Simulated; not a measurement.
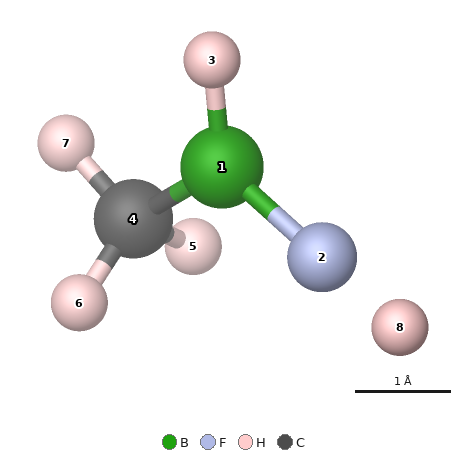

Figure 1. The input geometry (ball-and-stick view, seen at a tilt; atoms are numbered from 1 in the order of the input). Bond lengths as drawn: B–C 1.60 Å, B–F 1.57 Å, B–H 1.19 Å and C–H 1.11 Å.

# Run report: CH5BF, geometry relaxation (part 1 of 2)

- system: CH5BF, multiplicity 2
- method: UKS B3LYP/def2-SVP

The input holds or restrains some coordinates. It belongs to a series of runs on one base structure; here: pulled along the bonds that form and break, towards end B. Figures and captions count atoms from 1; the log counts them from 0 in places.

Log
```
The last accepted step is kept in [file] (removed where the run ends without a failure and the disk answers)
Engine: dft, aarch64-unknown-linux-gnu
Functional definition: B3LYP
  parameter a0 = 0.2
  parameter ax = 0.72
  parameter ac = 0.81
  exchange = (1 - a0 - ax)*slater_x + ax*b88_x + a0*exact_x
  correlation = (1 - ac)*vwn_rpa_c + ac*lyp_c
748 factors; integrals over basis functions are off by at most 3.7e-4 eV
mean field evaluation 1: about -4496.6071 eV, gradient 3.5e1 eV
mean field evaluation 2: about -4469.4160 eV, gradient 6.2e1 eV
mean field evaluation 4: about -4504.3314 eV, gradient 1.2e1 eV
mean field evaluation 8: about -4505.1819 eV, gradient 1.4e-1 eV
mean field evaluation 16: about -4505.2025 eV, gradient 1.1e-4 eV
mean field evaluation 32: about -4504.7452 eV, gradient 2.4e0 eV
mean field -4505.20253520 eV, -165.5631394328 hartree, gradient 2.2e-6 eV, S^2 0.751966; 3 other end points of the search recorded, 0 dependent functions left out
the calculation of the forces begins
reference -4505.20276533 eV, -165.5631478896 hartree; 13, 12 occupied and 54, 55 virtual orbitals, 748 factors
relax step   1: F+E_penalty+E_count = -4505.20253520 eV  Δ(F+E_penalty+E_count) = +0.000e0 eV  max|allowed force component| = 6.355e0 eV/Å  E_restraint = 14.88750000 eV  max|allowed force component, restraints' pulls added| = 3.115e1 eV/Å  Δτ_max = 0.0000 Å  (77 SCF iters, accepted)
  distance F 1 - H 7 = 1.2200 Å
  distance B 0 - F 1 = 1.5700 Å
these checks for a lower state are left out or cut short: starts, cluster_reference, orbital_swaps, neighbouring_geometries, increment
748 factors; integrals over basis functions are off by at most 3.8e-4 eV
mean field -4504.57478008 eV, -165.5400698575 hartree, gradient 1.1e-7 eV, S^2 0.757229; 0 other end points of the search recorded, 0 dependent functions left out
[... from here on the field's lines of each further geometry are left out, up to the last ...]
relax step   2: F+E_penalty+E_count = -4504.57478008 eV  Δ(F+E_penalty+E_count) = +6.278e-1 eV  max|allowed force component| = 7.559e-1 eV/Å  E_restraint = 5.91263005 eV  max|allowed force component, restraints' pulls added| = 2.447e1 eV/Å  Δτ_max = 0.1937 Å  (122 SCF iters, accepted)
relax step   3: F+E_penalty+E_count = -4505.01258725 eV  Δ(F+E_penalty+E_count) = -4.378e-1 eV  max|allowed force component| = 1.513e0 eV/Å  E_restraint = 1.05723138 eV  max|allowed force component, restraints' pulls added| = 8.947e0 eV/Å  Δτ_max = 0.1949 Å  (64 SCF iters, accepted)
relax step   4: F+E_penalty+E_count = -4505.32893058 eV  Δ(F+E_penalty+E_count) = -3.163e-1 eV  max|allowed force component| = 2.663e0 eV/Å  E_restraint = 0.02556072 eV  max|allowed force component, restraints' pulls added| = 3.593e0 eV/Å  Δτ_max = 0.1944 Å  (36 SCF iters, accepted)
relax step   5: F+E_penalty+E_count = -4505.58455352 eV  Δ(F+E_penalty+E_count) = -2.556e-1 eV  max|allowed force component| = 1.737e0 eV/Å  E_restraint = 0.05581682 eV  max|allowed force component, restraints' pulls added| = 2.932e0 eV/Å  Δτ_max = 0.1895 Å  (34 SCF iters, accepted)
relax step   6: F+E_penalty+E_count = -4505.69307420 eV  Δ(F+E_penalty+E_count) = -1.085e-1 eV  max|allowed force component| = 1.066e0 eV/Å  E_restraint = 0.02090114 eV  max|allowed force component, restraints' pulls added| = 1.257e0 eV/Å  Δτ_max = 0.2000 Å  (31 SCF iters, accepted)
relax step   7: F+E_penalty+E_count = -4505.73670415 eV  Δ(F+E_penalty+E_count) = -4.363e-2 eV  max|allowed force component| = 3.388e-1 eV/Å  E_restraint = 0.00564479 eV  max|allowed force component, restraints' pulls added| = 8.581e-1 eV/Å  Δτ_max = 0.0962 Å  (32 SCF iters, accepted)
relax step   8: F+E_penalty+E_count = -4505.74881836 eV  Δ(F+E_penalty+E_count) = -1.211e-2 eV  max|allowed force component| = 9.781e-1 eV/Å  E_restraint = 0.01314629 eV  max|allowed force component, restraints' pulls added| = 1.689e0 eV/Å  Δτ_max = 0.1452 Å  (31 SCF iters, accepted)
relax step   9: F+E_penalty+E_count = -4505.80187715 eV  Δ(F+E_penalty+E_count) = -5.306e-2 eV  max|allowed force component| = 1.514e-1 eV/Å  E_restraint = 0.00130198 eV  max|allowed force component, restraints' pulls added| = 3.520e-1 eV/Å  Δτ_max = 0.1998 Å  (32 SCF iters, accepted)
relax step  10: F+E_penalty+E_count = -4505.81360574 eV  Δ(F+E_penalty+E_count) = -1.173e-2 eV  max|allowed force component| = 1.894e-1 eV/Å  E_restraint = 0.00135558 eV  max|allowed force component, restraints' pulls added| = 3.785e-1 eV/Å  Δτ_max = 0.1267 Å  (30 SCF iters, accepted)
relax step  11: F+E_penalty+E_count = -4505.70717374 eV  Δ(F+E_penalty+E_count) = +1.064e-1 eV  max|allowed force component| = 2.761e0 eV/Å  E_restraint = 0.11737109 eV  max|allowed force component, restraints' pulls added| = 5.052e0 eV/Å  Δτ_max = 0.1938 Å  (36 SCF iters, rejected (line search))
relax step  12: F+E_penalty+E_count = -4505.84568520 eV  Δ(F+E_penalty+E_count) = -3.208e-2 eV  max|allowed force component| = 1.530e-1 eV/Å  E_restraint = 0.00125102 eV  max|allowed force component, restraints' pulls added| = 2.882e-1 eV/Å  Δτ_max = 0.0968 Å  (32 SCF iters, accepted)
relax step  13: F+E_penalty+E_count = -4505.86705495 eV  Δ(F+E_penalty+E_count) = -2.137e-2 eV  max|allowed force component| = 1.600e-1 eV/Å  E_restraint = 0.00170589 eV  max|allowed force component, restraints' pulls added| = 3.018e-1 eV/Å  Δτ_max = 0.1000 Å  (32 SCF iters, accepted)
relax step  14: F+E_penalty+E_count = -4505.89349496 eV  Δ(F+E_penalty+E_count) = -2.644e-2 eV  max|allowed force component| = 1.545e-1 eV/Å  E_restraint = 0.00243380 eV  max|allowed force component, restraints' pulls added| = 3.872e-1 eV/Å  Δτ_max = 0.1500 Å  (32 SCF iters, accepted)
relax step  15: F+E_penalty+E_count = -4505.92756748 eV  Δ(F+E_penalty+E_count) = -3.407e-2 eV  max|allowed force component| = 2.317e-1 eV/Å  E_restraint = 0.00245493 eV  max|allowed force component, restraints' pulls added| = 3.105e-1 eV/Å  Δτ_max = 0.2000 Å  (31 SCF iters, accepted)
relax step  16: F+E_penalty+E_count = -4505.94530497 eV  Δ(F+E_penalty+E_count) = -1.774e-2 eV  max|allowed force component| = 6.880e-1 eV/Å  E_restraint = 0.00045659 eV  max|allowed force component, restraints' pulls added| = 6.225e-1 eV/Å  Δτ_max = 0.1370 Å  (31 SCF iters, accepted)
relax step  17: F+E_penalty+E_count = -4505.75872114 eV  Δ(F+E_penalty+E_count) = +1.866e-1 eV  max|allowed force component| = 2.919e0 eV/Å  E_restraint = 0.27256658 eV  max|allowed force component, restraints' pulls added| = 6.503e0 eV/Å  Δτ_max = 0.1969 Å  (35 SCF iters, rejected (line search))
relax step  18: F+E_penalty+E_count = -4505.96109147 eV  Δ(F+E_penalty+E_count) = -1.579e-2 eV  max|allowed force component| = 3.957e-1 eV/Å  E_restraint = 0.00216080 eV  max|allowed force component, restraints' pulls added| = 1.870e-1 eV/Å  Δτ_max = 0.0984 Å  (30 SCF iters, accepted)
relax step  19: F+E_penalty+E_count = -4505.97492184 eV  Δ(F+E_penalty+E_count) = -1.383e-2 eV  max|allowed force component| = 1.506e-1 eV/Å  E_restraint = 0.00689915 eV  max|allowed force component, restraints' pulls added| = 4.497e-1 eV/Å  Δτ_max = 0.0976 Å  (32 SCF iters, accepted)
relax step  20: F+E_penalty+E_count = -4505.97243944 eV  Δ(F+E_penalty+E_count) = +2.482e-3 eV  max|allowed force component| = 3.916e-1 eV/Å  E_restraint = 0.00453968 eV  max|allowed force component, restraints' pulls added| = 1.104e-1 eV/Å  Δτ_max = 0.0846 Å  (31 SCF iters, accepted)
relax step  21: F+E_penalty+E_count = -4505.96896662 eV  Δ(F+E_penalty+E_count) = +3.473e-3 eV  max|allowed force component| = 4.253e-1 eV/Å  E_restraint = 0.03122381 eV  max|allowed force component, restraints' pulls added| = 1.582e0 eV/Å  Δτ_max = 0.1552 Å  (32 SCF iters, rejected (line search))
the calculation of the forces begins
reference -4505.98027022 eV, -165.5917206676 hartree; 13, 12 occupied and 54, 55 virtual orbitals, 748 factors
relax step  22: F+E_penalty+E_count = -4505.98006429 eV  Δ(F+E_penalty+E_count) = -7.625e-3 eV  max|allowed force component| = 3.868e-1 eV/Å  E_restraint = 0.00675675 eV  max|allowed force component, restraints' pulls added| = 1.450e-1 eV/Å  Δτ_max = 0.0757 Å  (32 SCF iters, accepted)
  distance F 1 - H 7 = 0.9412 Å
  distance B 0 - F 1 = 2.5184 Å
748 factors; integrals over basis functions are off by at most 1.1e-3 eV
mean field evaluation 224: about -4505.9801 eV, gradient 8.9e-4 eV
```

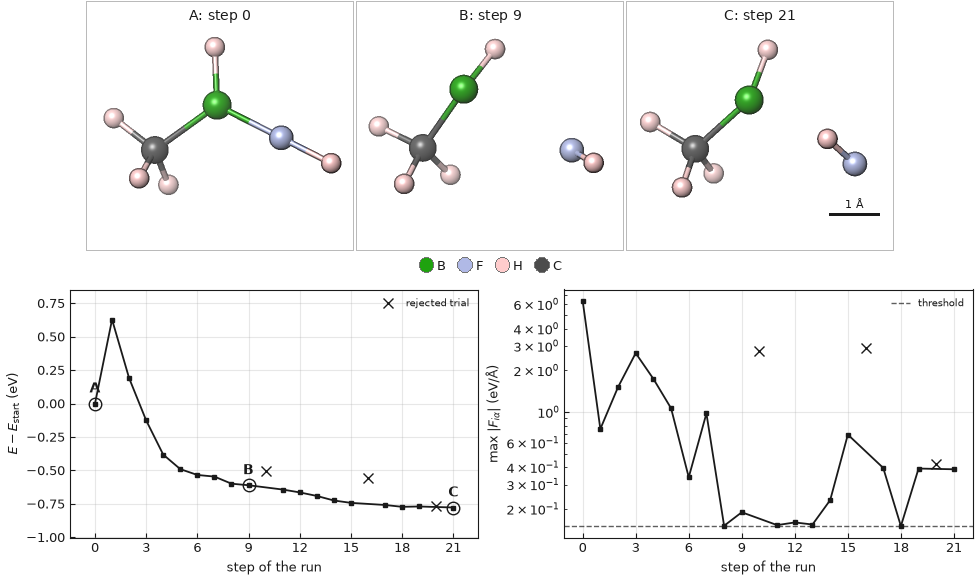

Figure 2. Frames of the restrained relaxation (ball-and-stick view, seen at a tilt) above the curves, on which the letters mark them (the first geometry is step 0 here and step 1 in the log).

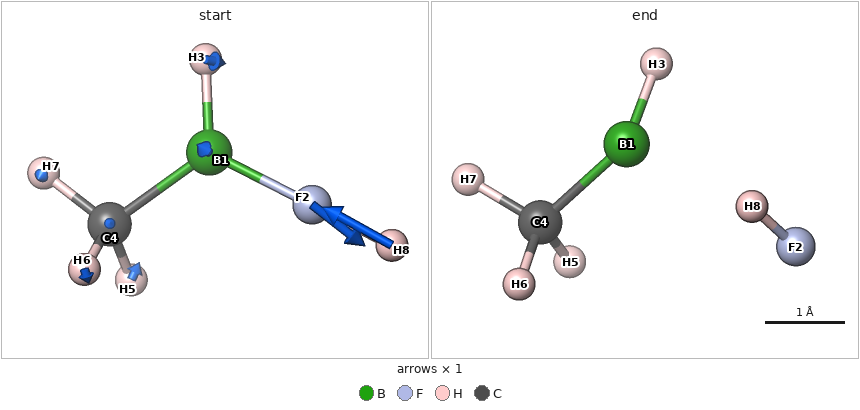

Figure 3. Before (left) and after (right) the restrained relaxation, at one scale (ball-and-stick view, seen at a tilt). The blue arrows give the displacements, at true length. After 21 geometry steps the energy has fallen by 0.778 eV. The largest force component goes from 6.4 to 0.39 eV/Å. The line search rejected the trial steps at points 10, 16, 20 (counted from 0) and went back. The atom that moves furthest after the best rigid fit is H8 (1.01 Å). By element the largest moves are H 1.01 Å, F 0.88 Å, B 0.26 Å, C 0.11 Å. Distances before and after: B1–F2 1.570 → 2.518 Å, F2–H8 1.220 → 0.941 Å, B1–C4 1.600 → 1.541 Å, B1–H3 1.190 → 1.204 Å. New bonds form: F2–H8 (1.22 → 0.94 Å). Bonds break: B1–F2 (1.57 → 2.52 Å). Among the angles that change: H3–B1–C4 120.0° → 130.0°, B1–C4–H6 109.5° → 116.2°, H5–C4–H7 109.4° → 105.8°. (Atoms are counted from 1 in the order of the input.)

```
mean field -4505.98006429 eV, -165.5917130996 hartree, gradient 1.7e-5 eV, S^2 0.751429; 1 other end points of the search recorded, 0 dependent functions left out
the calculation of the forces begins
reference -4505.98027022 eV, -165.5917206676 hartree; 13, 12 occupied and 54, 55 virtual orbitals, 748 factors
Total energy: -4505.98027022 eV, -165.5917206676 hartree
Atom 0 at     0.029843     0.249556    -0.110411 Å, force    -0.030152    -0.026037    -0.026171 eV/Å
Atom 1 at    -0.179549    -0.453683     2.298772 Å, force    -0.090630    -0.373012     0.192487 eV/Å
Atom 2 at     1.090052    -0.227381    -0.423293 Å, force     0.008579    -0.003273     0.022113 eV/Å
Atom 3 at    -1.357969     0.092833    -0.762620 Å, force     0.004365     0.010047     0.003239 eV/Å
Atom 4 at    -1.674042    -0.955964    -0.588918 Å, force     0.002813     0.000645    -0.002115 eV/Å
Atom 5 at    -2.151297     0.753540    -0.381150 Å, force    -0.002393    -0.000812     0.000846 eV/Å
Atom 6 at    -1.283937     0.207712    -1.860805 Å, force     0.005444     0.005609     0.008660 eV/Å
Atom 7 at     0.052298     0.333386     1.837725 Å, force     0.101975     0.386833    -0.199058 eV/Å
Dipole moment:    -0.102916     0.161391    -0.361801 e Å
```

Trajectory as extended XYZ (Å, eV, eV/Å), 22 frames, from step=1 to step=22
```
8
Properties=species:S:1:pos:R:3:forces:R:3 step=1 energy=-4505.20254
B     0.0000    0.0000    0.0000   -1.4641  -0.0103   1.4495
F     0.0000    0.0000    1.5700    0.0743   0.0014  -6.3546
H     1.0305    0.0000   -0.5950    0.5833  -0.0057   0.4190
C    -1.3856    0.0000   -0.8000    1.0967   0.0705   0.6563
H    -1.9458   -0.9305   -0.5708   -0.0547   0.2598  -0.0094
H    -1.9898    0.8797   -0.4946   -0.0589  -0.2829  -0.0340
H    -1.1839    0.0508   -1.8903   -0.1728  -0.0308   0.2869
H     0.0000    0.0000    2.7900   -0.0037  -0.0020   3.5864
8
Properties=species:S:1:pos:R:3:forces:R:3 step=2 energy=-4504.57478
B     0.0027   -0.0001   -0.1615   -0.5208   0.6583   0.3739
F     0.0011    0.0000    1.7637    0.0272   0.0576   0.5909
H     1.0927   -0.0009   -0.6420    0.2723  -0.3376  -0.0299
C    -1.3957    0.0017   -0.8361    0.6635  -0.1532   0.1257
H    -1.9515   -0.9201   -0.5767   -0.0186   0.1035  -0.0658
H    -1.9958    0.8692   -0.5005    0.0122  -0.1603  -0.0100
H    -1.2281    0.0503   -1.9225   -0.4312  -0.0345  -0.2289
H     0.0000   -0.0002    2.8848   -0.0045  -0.1339  -0.7559
8
Properties=species:S:1:pos:R:3:forces:R:3 step=3 energy=-4505.01259
B    -0.0002    0.0142   -0.2962    0.7811   1.1783  -0.9944
F     0.0009    0.0015    1.9586   -0.0163  -0.0875  -1.5131
H     1.1116   -0.0085   -0.6568    0.8464  -0.5740   0.6633
C    -1.3986   -0.0001   -0.8495   -1.0636  -0.3100   1.4085
H    -1.9515   -0.9186   -0.5779   -0.2703  -0.0607  -0.3879
H    -1.9950    0.8654   -0.5009   -0.2261  -0.0493  -0.2884
H    -1.2420    0.0495   -1.9323   -0.0654  -0.0334  -0.3398
H     0.0001   -0.0034    2.8644    0.0142  -0.0634   1.4519
8
Properties=species:S:1:pos:R:3:forces:R:3 step=4 energy=-4505.32893
B     0.0363    0.1165   -0.4575    0.3388   0.9090  -0.0768
F     0.0000   -0.0118    2.0334   -0.0174  -0.0694  -2.6632
H     1.1930   -0.0638   -0.6281    0.1286  -0.5442   0.2090
C    -1.4305   -0.0038   -0.8307   -0.0141  -0.1329   0.5060
H    -1.9698   -0.9360   -0.5868   -0.0269  -0.0777  -0.1433
H    -2.0333    0.8682   -0.5183   -0.1223  -0.1167  -0.1246
H    -1.2707    0.0407   -1.9237   -0.3085   0.0207  -0.3283
H     0.0006   -0.0098    2.9210    0.0218   0.0112   2.6213
```

Run time: the B3LYP/def2-SVP relaxation behind this (8 atoms in its input) needed 40 s on 2 threads of Arm Neoverse V1, with a peak memory of 0.15 GiB. Launch command: `dft run input.yaml --threads 2 --pin off --max-ram 3072MiB --backend cpu --events-out ev --progress --plain --runs-dir out`. The host was shared, so the time is rough. The program was a development build.
